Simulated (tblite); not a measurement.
## Run report: C$_{3}$H$_{8}$Ge, frequency calculation

System: C$_{3}$H$_{8}$Ge, SMILES [CH2]=[Ge]([CH3])[CH3].
Method: GFN2-xTB harmonic vibrations, gas phase (tblite 0.8.0).

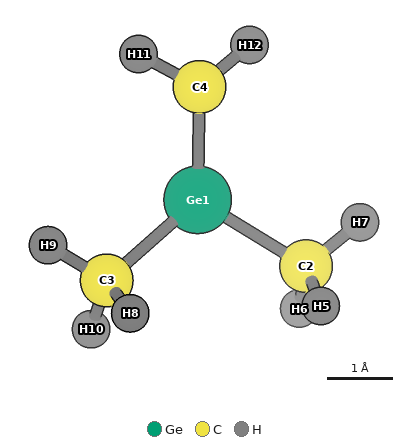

Figure 1. The structure (ball-and-stick view, seen at a tilt; atoms are numbered from 1 in the order of the input). Sticks mark near contacts.

### Results in brief

| quantity | value |
| --- | --- |
| outcome | converged |
| total energy | −335.8047 eV |
| zero-point energy | 59.2770 kcal/mol |
| hardware | 1 CPU thread, shared host |
| wall time | 0.51 s |
| peak memory | 0.84 GiB |

### Input
```
{"job": {"kind": "ir", "xc": "GFN2-xTB", "basis": "xTB"}, "charge": 0, "multiplicity": 1}
Ge    -1.765541     0.060061     0.187319
C     -1.715762    -1.338593    -1.225019
C     -1.334483    -0.768819     1.941866
C     -1.338869     1.791222    -0.162661
H     -0.792337    -1.906394    -1.138267
H     -2.548627    -2.029363    -1.122209
H     -1.759482    -0.887298    -2.210788
H     -0.366655    -1.260092     1.876231
H     -1.289694    -0.015097     2.721175
H     -2.075676    -1.514287     2.217196
H     -1.396361     2.508664     0.642144
H     -1.599845     2.209268    -1.123059
```

The first line tells a small driver script what to run in tblite; the rest is the geometry in Å.

Launch command:
```bash
OMP_NUM_THREADS=1 python <driver script> task.json out
```

### What the program printed
```
mode    cm-1     km/mol
  1      87.9      0.01
  2     101.6      0.52
  3     119.8      6.13
  4     155.5      9.49
  5     160.7      1.22
  6     436.8      3.50
  7     522.8     18.81
  8     573.8     75.24
  9     643.4     59.16
 10     705.0      2.54
 11     732.3      5.20
 12     748.8     35.43
 13     802.8     96.34
 14     803.4     73.27
 15     842.1     85.60
 16    1297.1      0.03
 17    1304.0      0.03
 18    1382.5      1.40
 19    1450.9      0.55
 20    1455.0      0.36
 21    1458.2      3.41
 22    1460.7      0.88
 23    3002.1      2.33
 24    3005.6     45.68
 25    3013.0      6.15
 26    3016.0     26.83
 27    3035.9     25.48
 28    3037.3     25.61
 29    3041.4     42.81
 30    3068.8     50.73
ZPE 248.016  H(298)-E 270.595  G(298)-E 165.351 kJ/mol  S 352.99 J/(mol K)
```

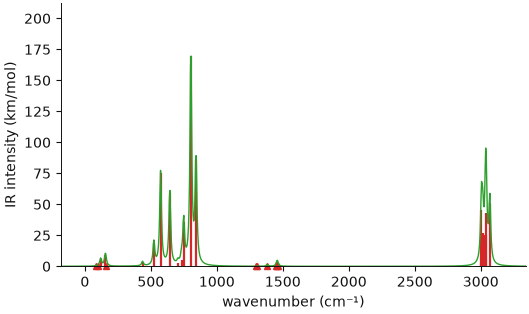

Figure 2. Harmonic infrared spectrum, unscaled: sticks (degenerate modes added up, dark ones marked on the axis) with a Lorentzian envelope of 16 cm⁻¹ full width, scaled to the tallest stick. 30 modes from 88 to 3069 cm⁻¹, none imaginary. The strongest line is at 803 cm⁻¹ (170 km/mol).

Hardware used: one thread of Arm Neoverse N1. The machine was shared with other jobs.
